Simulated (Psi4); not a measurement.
**C3H7B (SMILES C=CBC) at TPSS/6-31G(d) (spherical functions)**

What is the energy change on altering one bond length of C3H7B at TPSS/6-31G* (spherical functions)? 

Program for the calculation: Psi4 1.11.

1 further run of the same task is left out (it didn't finish).

### Step 1. The molecule

The species is C3H7B (11 atoms), meant as a singlet with charge 0. As SMILES, `C=CBC`. The shape is that of a PBE0-D4/def2-TZVP optimisation. This is one conformer, not always the lowest.

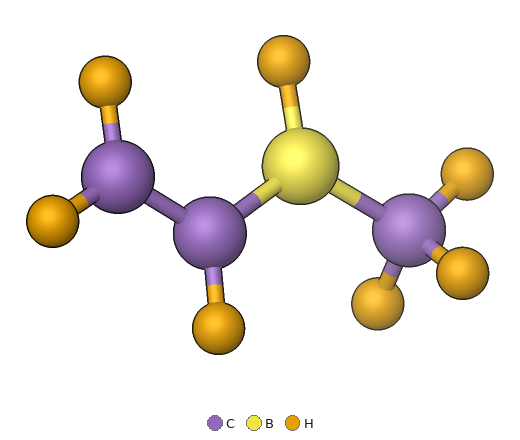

The structure, seen from a chosen angle (carbon purple, boron yellow, hydrogen amber).

### Step 2. Energy and forces at TPSS/6-31G(d) (spherical functions)

Input file job.inp:

```
memory 2.2 GB

molecule {
  0 1
  C
  C 1 1.336913
  B 2 1.544058 1 121.14888
  C 3 1.56038 2 121.8707 1 179.43695
  H 1 1.086979 2 123.02449 3 -179.72302
  H 1 1.086633 5 116.42518 2 -179.87537
  H 2 1.090512 1 117.61317 6 179.93623
  H 3 1.203028 2 116.65593 7 179.70962
  H 4 1.09793 3 109.73541 8 -122.82646
  H 4 1.08995 9 108.39568 3 -126.93287
  H 4 1.097989 10 108.38955 9 112.9385
  symmetry c1
}

set basis 6-31G*
set reference rks
set puream true
set e_convergence 1e-09
set d_convergence 1e-08
set scf_type pk
set dft_radial_points 99
set dft_spherical_points 590

E, wfn = gradient("tpss", return_wfn=True)
print_variables()
```

Started as:

```
$ psi4 -n 1 job.inp job.out
```

job.out, cut to the lines that bear on the results:

```text
[...]
  Running in c1 symmetry.
[...]
  Nuclear repulsion =   98.722262806250868
[...]
  Multiplicity = 1
[...]
  Nalpha       = 15
  Nbeta        = 15
[...]
    Number of basis functions: 70
[...]
   @RKS iter   1:  -142.97564281665080   -3.49848e-01   1.20641e-02 DIIS/ADIIS
[...]
   @RKS iter  11:  -143.37932729207330   -8.81073e-12   5.43306e-09 DIIS
[...]
    Orbital Energies [Eh]
    ---------------------
    Doubly Occupied:
       1A    -10.006771     2A     -9.973823     3A     -9.958910
       4A     -6.572299     5A     -0.705210     6A     -0.637449
       7A     -0.529886     8A     -0.443019     9A     -0.388514
      10A     -0.370620    11A     -0.352895    12A     -0.336356
      13A     -0.273468    14A     -0.267407    15A     -0.251882
[...]
  @RKS Final Energy:  -143.37932729207330
   => Energetics <=
    Nuclear Repulsion Energy =             98.7222628062508676
    One-Electron Energy =                -386.2652547832552727
    Two-Electron Energy =                 167.1637739390488946
    DFT Exchange-Correlation Energy =     -23.0001092541177812
    Empirical Dispersion Energy =           0.0000000000000000
    VV10 Nonlocal Energy =                  0.0000000000000000
    Total Energy =                       -143.3793272920732988
[...]
 Multipole Moments:
 ------------------------------------------------------------------------------------
     Multipole            Electronic (a.u.)      Nuclear  (a.u.)        Total (a.u.)
 ------------------------------------------------------------------------------------
 L = 1.  Multiply by 2.5417464519 to convert [e a0] to [Debye]
 Dipole X            :         -0.0191403            0.0222185            0.0030782
 Dipole Y            :          0.3000818            0.0247934            0.3248752
 Dipole Z            :         -1.4313378            1.3290870           -0.1022508
 Magnitude           :                                                    0.3406003
[...]
  -Total Gradient:
     Atom            X                  Y                   Z
    ------   -----------------  -----------------  -----------------
       1       -0.000084748406    -0.000526326337     0.013486626204
       2        0.000001437795    -0.000494994762    -0.013792728036
       3        0.000106876350     0.004119575822     0.004835989242
       4       -0.000046295921     0.000102426113    -0.002342677295
       5        0.000036172888    -0.002657753420     0.003295088623
       6        0.000050365815     0.002385209418     0.002634873572
       7       -0.000017644082    -0.003807442349    -0.001630435382
       8       -0.000025059872     0.000634969609     0.000281241552
       9        0.003370255419    -0.001844622179    -0.002237668726
      10       -0.000000381937     0.003884511064    -0.002347674726
      11       -0.003390875444    -0.001796705567    -0.002181731401
[...]
```

Run time: 71 s. Hardware: 1 thread of Intel Xeon Platinum 8259CL at 2.50GHz (Skylake/Cascade Lake), shared host; peak memory 1.6 GiB.

### Step 3. The distorted shape: a single-point energy at TPSS/6-31G(d) (spherical functions)

Input file c3h7b.json:

```json
{
 "schema_name": "qcschema_input",
 "schema_version": 1,
 "molecule": {
  "schema_name": "qcschema_molecule",
  "schema_version": 2,
  "symbols": ["C", "C", "B", "C", "H", "H", "H", "H", "H", "H", "H"],
  "geometry": [-3.33563117, 0.68618601, 2.12512364, -1.694593, -0.29930616, 0.4763376, 1.13924029, 0.38912107, 0.57271363, 3.08603615, -0.76077728, -1.32003606, -5.33968573, 0.2356753, 2.11510809, -2.70181703, 2.00124642, 3.56925234, -2.42837366, -1.61096507, -0.93358707, 1.7774008, 1.85932799, 2.18502796, 2.41866047, -0.27268748, -3.55816532, 5.03453275, -0.14056917, -1.07285988, 3.03822607, -2.83172814, -1.20136126],
  "molecular_charge": 0,
  "molecular_multiplicity": 1,
  "fix_symmetry": "c1"
 },
 "driver": "energy",
 "model": {
  "method": "tpss",
  "basis": "6-31G*"
 },
 "keywords": {
  "puream": true,
  "e_convergence": 1e-09,
  "d_convergence": 1e-08,
  "scf_type": "pk",
  "dft_radial_points": 99,
  "dft_spherical_points": 590,
  "scf_properties": ["WIBERG_LOWDIN_INDICES", "MAYER_INDICES", "MULLIKEN_CHARGES"]
 }
}
```

Started as:

```
$ psi4 --qcschema c3h7b.json -n 1 --memory 2200MB
```

stdout, cut to the lines that bear on the results:

```text
[...]
  Running in c1 symmetry.
[...]
  Nuclear repulsion =   98.188331212326673
[...]
  Multiplicity = 1
[...]
  Nalpha       = 15
  Nbeta        = 15
[...]
    Number of basis functions: 70
[...]
   @RKS iter   1:  -142.96496630726313   -3.86436e-01   1.19543e-02 DIIS/ADIIS
[...]
   @RKS iter  12:  -143.36875177163233   -1.05160e-12   2.72403e-09 DIIS
[...]
  @RKS Final Energy:  -143.36875177163233
   => Energetics <=
    Nuclear Repulsion Energy =             98.1883312123266734
    One-Electron Energy =                -385.2187547905455745
    Two-Electron Energy =                 166.6098089705933774
    DFT Exchange-Correlation Energy =     -22.9481371640067806
    Empirical Dispersion Energy =           0.0000000000000000
    VV10 Nonlocal Energy =                  0.0000000000000000
    Total Energy =                       -143.3687517716323327
[...]
 Multipole Moments:
 ------------------------------------------------------------------------------------
     Multipole            Electronic (a.u.)      Nuclear  (a.u.)        Total (a.u.)
 ------------------------------------------------------------------------------------
 L = 1.  Multiply by 2.5417464519 to convert [e a0] to [Debye]
 Dipole X            :         -1.0977066            0.8102135           -0.2874931
 Dipole Y            :          0.3792998           -0.5200830           -0.1407833
 Dipole Z            :          0.9636715           -0.9929732           -0.0293017
 Magnitude           :                                                    0.3214511
[...]
  Mulliken Charges: (a.u.)
   Center  Symbol    Alpha    Beta     Spin     Total
       1     C     3.16440  3.16440  0.00000 -0.32880
       2     C     3.07574  3.07574  0.00000 -0.15147
       3     B     2.38848  2.38848  0.00000  0.22305
       4     C     3.30069  3.30069  0.00000 -0.60139
       5     H     0.42289  0.42289  0.00000  0.15422
       6     H     0.41694  0.41694  0.00000  0.16612
       7     H     0.43532  0.43532  0.00000  0.12936
       8     H     0.52105  0.52105  0.00000 -0.04210
       9     H     0.43994  0.43994  0.00000  0.12013
      10     H     0.41801  0.41801  0.00000  0.16398
      11     H     0.41655  0.41655  0.00000  0.16690
[...]
```

The result, in JSON:

```text
{
 "driver": "energy",
 "model": {
  "method": "tpss",
  "basis": "6-31G*"
 },
 "success": true,
 "return_result": -143.36875177163233,
 "properties": {
  "calcinfo_nbasis": 70,
  "calcinfo_nmo": 70,
  "calcinfo_nalpha": 15,
  "calcinfo_nbeta": 15,
  "calcinfo_natom": 11,
  "nuclear_repulsion_energy": 98.18833121232667,
  "return_energy": -143.36875177163233,
  "scf_one_electron_energy": -385.2187547905456,
  "scf_two_electron_energy": 166.60980897059338,
  "scf_xc_energy": -22.94813716400678,
  "scf_dipole_moment": [-0.2874930828142288, -0.1407832567511833, -0.029301699080063415],
  "scf_total_energy": -143.36875177163233,
  "scf_iterations": 12
 }
}
```

Run time: 66 s. Hardware: 1 thread of Intel Xeon Platinum 8259CL at 2.50GHz (Skylake/Cascade Lake), shared host; peak memory 1.6 GiB.

### Step 4. Summary of results

Level: TPSS/6-31G* (spherical functions).

```
                                                         quantity          value
                                        first shape: total energy  -143.37933 Eh
                                       first shape: dipole moment         0.87 D
                                         first shape: HOMO energy       -6.85 eV
                                         first shape: LUMO energy       -2.08 eV
                                       first shape: HOMO–LUMO gap        4.77 eV
                            first shape: largest force on an atom     0.710 eV/Å
                                    distorted shape: total energy  -143.36875 Eh
                                   distorted shape: dipole moment         0.82 D
                                     distorted shape: HOMO energy       -6.84 eV
                                     distorted shape: LUMO energy       -2.11 eV
                                   distorted shape: HOMO–LUMO gap        4.73 eV
energy change with the C4–H9 bond stretched from 1.098 to 1.263 Å       0.288 eV
```

**Reading.** With the C4–H9 bond stretched from 1.098 to 1.263 Å the energy rises by 0.29 eV (6.6 kcal/mol). The first shape isn't relaxed at this level, so the change isn't measured from a minimum. The largest force (first shape) is 0.71 eV/Å: the shape isn't a stationary point for this species at this level.
